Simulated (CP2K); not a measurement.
# Hydroxyacetylene: C 1s absorption

The C K edge of one free molecule of hydroxyacetylene (C₂H₂O), computed by linear-response time-dependent DFT in CP2K (PBE with 45 % exact exchange, aug-cc-pVTZ basis) at a relaxed geometry; the core level is corrected by the GW2X method. Each line is drawn as a Gaussian of 0.6 eV full width. Dashed lines mark the ionisation thresholds.

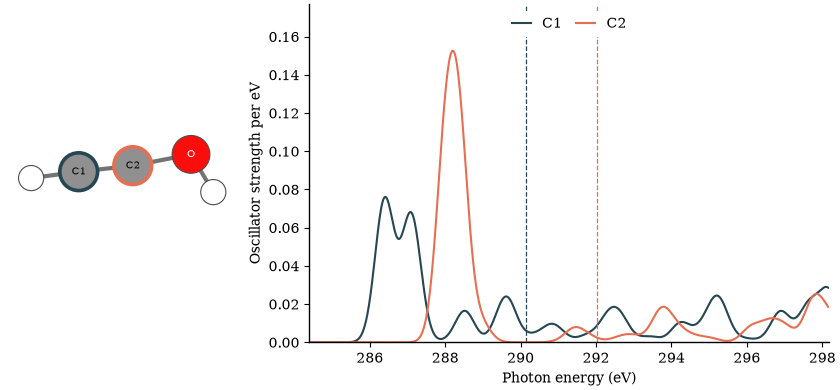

**Which C atom has its first maximum at the lowest photon energy?** C1 (bonded to C and H), at 286.4 eV.

**How far apart are the first maxima of C1 and C2?** 1.8 eV.

The level of C2 is the deepest: its ionisation energy, 292.0 eV, exceeds that of C1 by 1.9 eV. C 1s lines computed in this way lie anywhere from about right to 2.5 eV too high, depending on the molecule; vibrations are left out. Above the threshold the continuum is cut into single lines by the finite basis, so their positions mean little.

The run (CP2K, core-level spectrum, PBEh(45%), all-electron, C2H2O, 5 atoms, basis aug-cc-pVTZ) took 29 s on 2 threads of Arm Neoverse V1, shared host.
